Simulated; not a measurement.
# Phonon transport in Sr3Y (hypothetical, Fm-3m), part 2 of 4

Aim: the lattice thermal conductivity of Sr3Y (hypothetical) against temperature, and which phonons carry it. The crystal structure is hypothetical: it was made by swapping elements on a known structure type.

DFT r2SCAN, scalar-relativistic, plane waves, PAW; PAW set soft_1.

So far. Step 2 (A first coarse run): The start is under 0.37 GPa at this level and looks like a metal on this mesh. Step 4 (Tight relaxation): The residual pressure is 6.7e-6 GPa, small enough for phonons. The relaxed cell has a = 9.077 Å (conventional setting).

## (5) Stability check by linear response

Third-order constants cost many supercell runs, so a linear-response run first checks that the crystal is harmonically stable.

input.yaml reads:

```yaml
crystal:
  lattice:
    - [0.0, 4.5384873077, 4.5384873077]
    - [4.5384873077, 0.0, 4.5384873077]
    - [4.5384873077, 4.5384873077, 0.0]
  atoms:
    - { symbol: Sr, position: [0.25, 0.25, 0.25] }
    - { symbol: Sr, position: [0.5, 0.5, 0.5] }
    - { symbol: Sr, position: [0.75, 0.75, 0.75] }
    - { symbol: "Y", position: [0.0, 0.0, 0.0] }
kpoints:
  mp_grid: { grid: [8, 8, 8] }
hamiltonian:
  xc: r2scan
  pseudopotentials: { kind: paw, paw: { folder: soft_1 } }
scf:
  occupations: { method: methfessel_paxton, width: 0.2 }
  lower_state_search: "off"
output:
  eigenvalues: true
phonons:
  method: dfpt
  qmesh: [2, 2, 2]
  temperatures: { t_max: 1000, t_step: 50 }
  qpath:
    path:
      - [[0.0, 0.0, 0.0], [0.5, 0.0, 0.5], [0.5, 0.25, 0.75], [0.375, 0.375, 0.75], [0.0, 0.0, 0.0], [0.5, 0.5, 0.5], [0.625, 0.25, 0.625], [0.5, 0.25, 0.75], [0.5, 0.5, 0.5], [0.375, 0.375, 0.75]]
      - [[0.625, 0.25, 0.625], [0.5, 0.0, 0.5]]
    npoints: 10
```

Launch:

```
$ dft run input.yaml --threads 18 --pin off --max-ram 92160MiB --backend cuda --events-out ev --progress --plain --runs-dir out --max-vram 78GiB
```

Numbers of over 12 decimals in the logs are rounded to 6 here.

The program printed:

```text
[...]
Crystal: 4 atoms, lattice volume = 186.966 Å³
Basis set: ecut = 500 eV, 4693 PW (Γ), exchange–correlation on 240×240×240 points (125 copies of the dense FFT grid, shifted against one another)
Bands: 25, of which v1, the nominal top of the filled ones, is band 21 counted from 1 (20 counted from 0)
Symmetry: 48 space group operations
k-points: 95 of 512 (irreducible under 4 space group operations, time reversal used)
[...]
SCF iter   1: F=—  HF=-14524.336929 eV  |F-HF|=—  |Δ(HF+E_count)|=         —  Δρ=1.50e-2  dr2=1.28e0  dr2_τ=4.56e-2  ethr=3.10e-3  ⟨swp⟩=9.9  Hψ=29401  notcnv=0
[...]
SCF iter   6: F=—  HF=-14524.328226 eV  |F-HF|=—  |Δ(HF+E_count)|=   3.91e-4  S|Δr|=    0.00e0  Δρ=8.11e-5  dr2=1.70e-5  dr2_τ=1.77e-6  ethr=1.75e-6  ⟨swp⟩=2.3  Hψ=4010  notcnv=0
[...]
SCF iter   9: F=—  HF=-14524.328155 eV  |F-HF|=—  |Δ(HF+E_count)|=   3.01e-9  S|Δr|=    0.00e0  Δρ=8.09e-7  dr2=2.56e-9  dr2_τ=1.34e-10  ethr=8.38e-11  ⟨swp⟩=3.2  Hψ=5461  notcnv=0
[...]
SCF iter  11: F=-14524.328155 eV  HF=-14524.328155 eV  |F-HF|=1.82e-12  |Δ(HF+E_count)|=  1.82e-12  S|Δr|=    0.00e0  Δρ=4.80e-8  dr2=7.27e-12  dr2_τ=4.92e-13  ethr=1.00e-12  ⟨swp⟩=9.5  Hψ=22694  notcnv=0
SCF 1 converged in 11 iterations: F = -14524.328155 eV  dr2 = 7.27e-12
[...]
phonons: the bands overlap, so this run is a metal and interpolates without the dipole-dipole term. If the crystal is really an insulator or semiconductor, its LO-TO splitting is missing
[...]
DFPT response loops at Γ: preconditioner auto → Kerker (q_TF=auto, 2.119 Å⁻¹) (partly filled bands, converged f_vac=0.000); β = 1.00, the filter's whole step (`scf.mixing.beta` (0.50) is not read by the response loops under this deck's `scf.mixing.preconditioner`; to damp them name `kerker` or `kerker_dos`, under which they read `scf.mixing.beta`, and type it under 1.00, their step now; both keys bind the ground state too); Broyden in place of MSR1
[...]
NSCF: frozen V_eff on 29 k-points, pencils in batches of 32, up to order 116
WARN: eigensolver did not converge in 7 slots of this pass, the one above among them; of largest residual over every band (k=7): 1 band(s) unlocked (lowest unlocked band 28, counted from 0; max residual 1.10e-4 eV among the unlocked bands, 1.10e-4 eV over every band); of lowest unlocked band (k=7): band 28
[...]
NSCF: frozen V_eff on 300 k-points
[...]
SCF converged after 11 iterations
[...]
Free energy (F): -14524.328155 eV
[...]
Internal energy: -14524.344961 eV  (E = F + TS)
E sigma→0 (E₀):  -14524.332357 eV
Entropy (-TS):   0.016806 eV (4.201 meV/atom)
Fermi energy:    6.271413 eV
[...]
--- Band table (eV; the first three rows and the last of 95) ---
  k-point 0: bands = [... 17 lower, 5.6886, 5.6886, 6.4074, 6.4074, 6.4074, 6.6101, 6.6101, 6.6101, ... 4 higher]
  k-point 1: bands = [... 17 lower, 5.7373, 5.7373, 6.1566, 6.4141, 6.4141, 6.4784, 6.6367, 6.6367, ... 4 higher]
  k-point 2: bands = [... 17 lower, 5.4724, 5.8676, 5.8676, 6.3620, 6.4113, 6.4113, 6.7350, 6.7350, ... 4 higher]
  k-point 94: bands = [... 17 lower, 4.7581, 4.7581, 4.7968, 6.5954, 6.7442, 6.8328, 6.8328, 7.2602, ... 4 higher]
--- Phonons (Γ-DFPT): 3 representative perturbations + reference, on 95 of 512 k-points (Σ response iterations 21) ---
  k mesh reduced under 4 symmetry operations, with k and −k counted as one. Each operation leaves every solved perturbation unchanged. A smaller set is not considered because the functional reads the kinetic-energy density
  ASR residual: 9.907e-5 → 0.000e0 eV/Å²; symmetrization residual: 8.328e-6 eV/Å²
  ASR residual per site (eV/Å²): 9.10e-7 8.91e-5 9.10e-7 9.91e-5
  Γ frequencies (cm⁻¹): 0.00 0.00 0.00 82.46 82.46 82.46 91.50 91.50 91.50 117.30 117.30 117.30
--- Phonons (arbitrary-q DFPT): 3 irreducible q on the 2×2×2 mesh ---
  q = [0.0000, 0.0000, 0.0000] (star 1, of the zone-centre solve; hermiticity 6.77e-6, symmetrization 5.27e-9): 0.00 0.00 0.00 82.46 82.46 82.46 91.50 91.50 91.50 117.30 117.30 117.30
  q = [0.0000, 0.0000, -0.5000] (star 4, 3 solved perturbations on 150 of 512 k-point pairs; hermiticity 2.07e-5, symmetrization 8.87e-13): 49.70 49.70 53.98 57.58 57.58 59.75 91.17 99.12 102.36 102.36 108.07 108.07
  q = [0.0000, -0.5000, -0.5000] (star 3, 6 solved perturbations in 462 linear systems a pass and spin channel, the states on 95 of 512 k-point pairs; hermiticity 1.77e-5, symmetrization 3.11e-12): 42.64 42.64 67.34 77.78 77.78 79.03 80.07 80.07 81.66 85.20 108.58 108.58
  sum rule: each row above includes the acoustic sum rule's correction from the zone centre's row sums; it moved no ω² by more than (0.55 cm⁻¹)²
  mesh force constants: q→R imaginary residual 2.12e-17; ASR residual 9.907e-5 → 0.000e0 eV/Å²; symmetrization residual 2.220e-15 eV/Å²
  interpolated dispersion: 102 rows × 12 modes
  density of states and harmonic sums: on the 12×12×12 q-mesh, interpolated from the force constants of a 2×2×2 supercell (no non-analytic term)
  largest difference from the sums on the solved wave vectors: F 1.15e-1 eV, S 1.47e-4 and C_V 3.22e-5 eV/K
  zero-point energy: 0.057926 eV/cell   skipped modes (ω ≤ 0): 3   left out of the sums: 1.45e-4 of the cell's modes: C_V's classical limit lies that fraction below 3 k_B per atom; for a crystal, a wire or a layer, F and S can be off by more, and a phonons.interpolated_qmesh denser along its periods is the remedy for the sampling
```

The job ended after 69 s (1 × NVIDIA GB200 with 18 threads of Arm Neoverse V2, shared host; peak memory 7 GiB).

Numbers from this step:

```yaml
lowest_frequency_on_the_path: 0 cm⁻¹
zero_point_energy: 0.05793 eV/cell
point_group: m-3m
highest_frequency: 117.3 cm⁻¹
debye_temperature_from_the_second_moment: 152 K
```

No LO-TO term. The phonon branches at the labelled points (cm⁻¹):

| point | branch 1 | branch 2 | branch 3 | branch 4 | branch 9 | branch 10 | branch 11 | branch 12 |
| --- | --- | --- | --- | --- | --- | --- | --- | --- |
| Γ | 0 | 0 | 0 | 82 | 92 | 117 | 117 | 117 |
| X | 43 | 43 | 67 | 78 | 82 | 85 | 109 | 109 |
| W | 46 | 46 | 48 | 59 | 98 | 100 | 100 | 107 |
| K | 39 | 50 | 50 | 63 | 94 | 95 | 104 | 110 |
| Γ | 0 | 0 | 0 | 82 | 92 | 117 | 117 | 117 |
| L | 50 | 50 | 54 | 58 | 102 | 102 | 108 | 108 |
| U | 39 | 50 | 50 | 63 | 94 | 95 | 104 | 110 |
| W | 46 | 46 | 48 | 59 | 98 | 100 | 100 | 107 |
| L | 50 | 50 | 54 | 58 | 102 | 102 | 108 | 108 |
| K | 39 | 50 | 50 | 63 | 94 | 95 | 104 | 110 |
| jump to U | 39 | 50 | 50 | 63 | 94 | 95 | 104 | 110 |
| X | 43 | 43 | 67 | 78 | 82 | 85 | 109 | 109 |

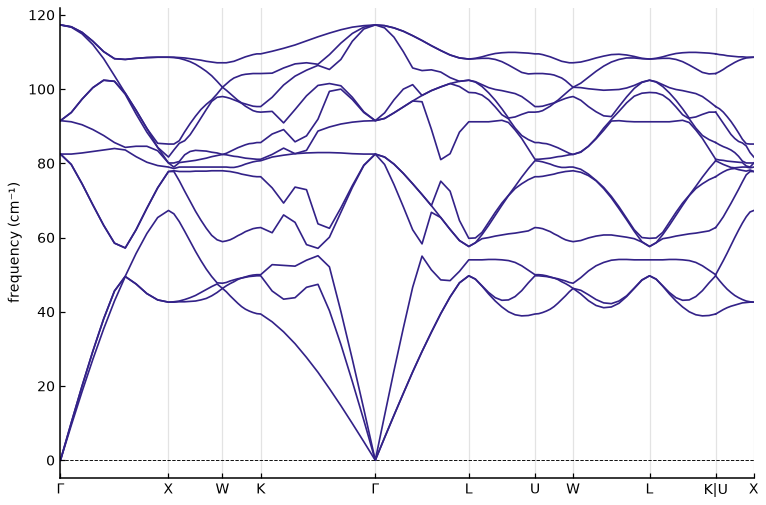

Phonon branches along the path.

The phonon density of states has structure finer than the step of the table below, so its rows give means over 10 cm⁻¹, whole bins alone (the curve runs from 0.5 to 118 cm⁻¹). Peaks (cm⁻¹: height): 44.5: 0.253, 52.5: 0.245, 61.5: 0.157, 83.5: 0.212, 101.5: 0.260, 105.5: 0.315, 108.5: 0.424.

Tetrahedra on 12 12 12, mean over bins of 1 cm⁻¹. Table of phonon density of states by wavenumber; means over each step:

| wavenumber (cm⁻¹) | phonon density of states (1/cm⁻¹/cell) |
| --- | --- |
| 10 | 0.00182 |
| 20 | 0.00932 |
| 30 | 0.0274 |
| 40 | 0.113 |
| 50 | 0.142 |
| 60 | 0.0960 |
| 70 | 0.116 |
| 80 | 0.155 |
| 90 | 0.167 |
| 100 | 0.161 |
| 110 | 0.205 |

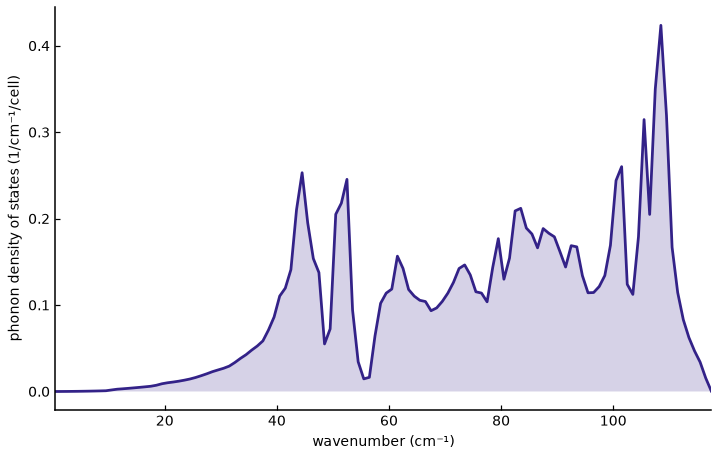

Phonon density of states against wavenumber.

Lowest modes at the softest wavevector of the mesh; phase exp(i q.(R + tau)). The modes at q = (0.000, 0.500, 0.500) (shares of kinetic energy by element, %):

| mode | frequency (cm⁻¹) | Sr % | Y % |
| --- | --- | --- | --- |
| 1 | 42.6 | 80 | 20 |
| 2 | 42.6 | 80 | 20 |
| 3 | 67.3 | 45 | 55 |
| 4 | 77.8 | 100 | 0 |
| 5 | 77.8 | 100 | 0 |
| 6 | 79.0 | 100 | 0 |

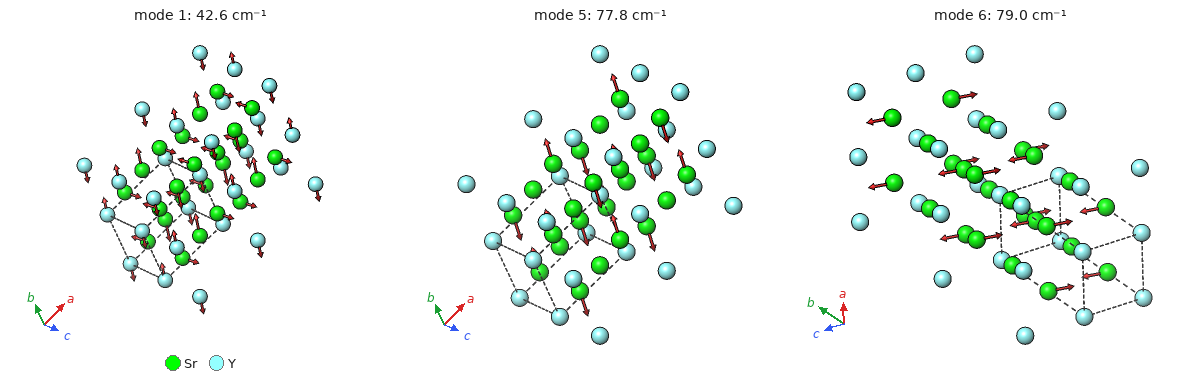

Displacement patterns of modes 1, 5 and 6 at q = (0.000, 0.500, 0.500); arrows are exaggerated. 2×2×2 cells are drawn. The axes are those of the cell as run, not the conventional ones. Some periodic images of atoms are drawn too.

Harmonic. Thermo, by row:

| T (K) | F_vib (meV/atom) | S (J/mol-atom/K) | C_V (J/mol-atom/K) |
| --- | --- | --- | --- |
| 0 | 14.48 | 0 | 0 |
| 50 | 12.46 | 11.21 | 16.57 |
| 100 | 2.84 | 24.98 | 22.31 |
| 150 | -12.67 | 34.35 | 23.71 |
| 200 | -32.34 | 41.25 | 24.24 |
| 250 | -55.17 | 46.69 | 24.49 |
| 300 | -80.56 | 51.17 | 24.62 |
| 350 | -108.1 | 54.97 | 24.71 |
| 400 | -137.4 | 58.27 | 24.76 |
| 450 | -168.4 | 61.19 | 24.8 |
| 500 | -200.8 | 63.81 | 24.83 |
| 550 | -234.5 | 66.17 | 24.84 |
| 600 | -269.4 | 68.34 | 24.86 |
| 650 | -305.3 | 70.33 | 24.87 |
| 700 | -342.2 | 72.17 | 24.88 |
| 750 | -380.1 | 73.89 | 24.89 |
| 800 | -418.8 | 75.49 | 24.89 |
| 850 | -458.3 | 77 | 24.9 |
| 900 | -498.6 | 78.43 | 24.9 |
| 950 | -539.6 | 79.77 | 24.91 |
| 1000 | -581.2 | 81.05 | 24.91 |

No mode is imaginary beyond numerical noise at the solved wavevectors.

(Part 2 of 4 ends here.)

[Logs are printed without paths, hosts, clocks, repeated set-up lines and the standing remarks that a program may print on its own settings, such as how far it seeks lower states.]

[Hosts, paths, dates, database ids (printed as entryN), source tags and the programs' standing remarks are cut or masked in the printed files.]

[A step with changed settings may run another functional than the one named; its input shows which.]
